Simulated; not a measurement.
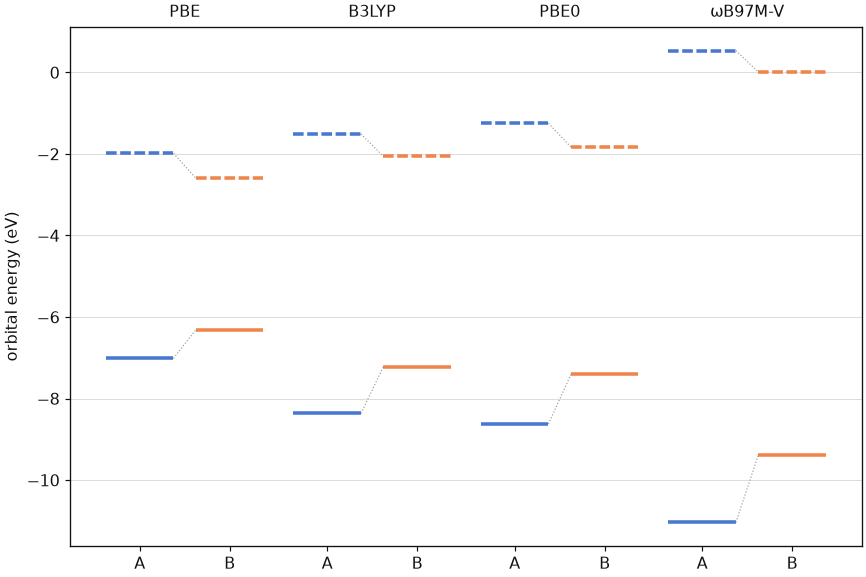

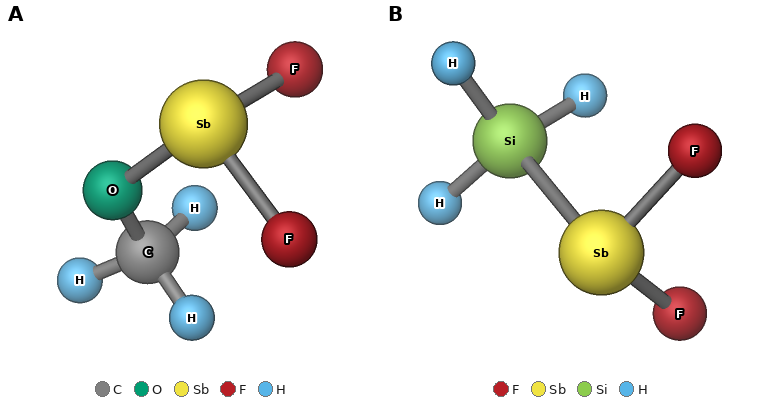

One change: A, CH₃F₂OSb (SMILES C[O][Sb]([F])[F]), becomes B, SiSbH₃F₂ (SMILES [F][Sb]([F])[SiH3]). CH₃O (bound through O) on Sb is replaced by SiH₃. HOMO (solid) and LUMO (dashed) computed in def2-TZVPP at PBE0-D4/def2-TZVP geometries, both minima by their frequencies, gas phase. Empty levels above zero depend strongly on the basis.

### What does the change do to HOMO and LUMO?

PBE: the HOMO rises by 0.71 eV, the LUMO falls by 0.61 eV, and the separation goes from 5.03 to 3.71 eV. B3LYP: the HOMO rises by 1.15 eV, the LUMO falls by 0.55 eV, and the separation goes from 6.85 to 5.16 eV. PBE0: the HOMO rises by 1.22 eV, the LUMO falls by 0.58 eV, and the separation goes from 7.38 to 5.58 eV. ωB97M-V: the HOMO rises by 1.66 eV, the LUMO falls by 0.53 eV, and the separation goes from 11.57 to 9.38 eV.

### Do the functionals agree on the effect?

They agree on the direction for both levels; the HOMO shift lies between 0.71 and 1.66 eV and the LUMO shift between −0.61 and −0.53 eV, while the separations themselves differ by up to 6.5 eV between functionals.

Note: core potentials past krypton; spin-orbit coupling is left out, and with Sb it can shift these values; one conformer of each flexible molecule.
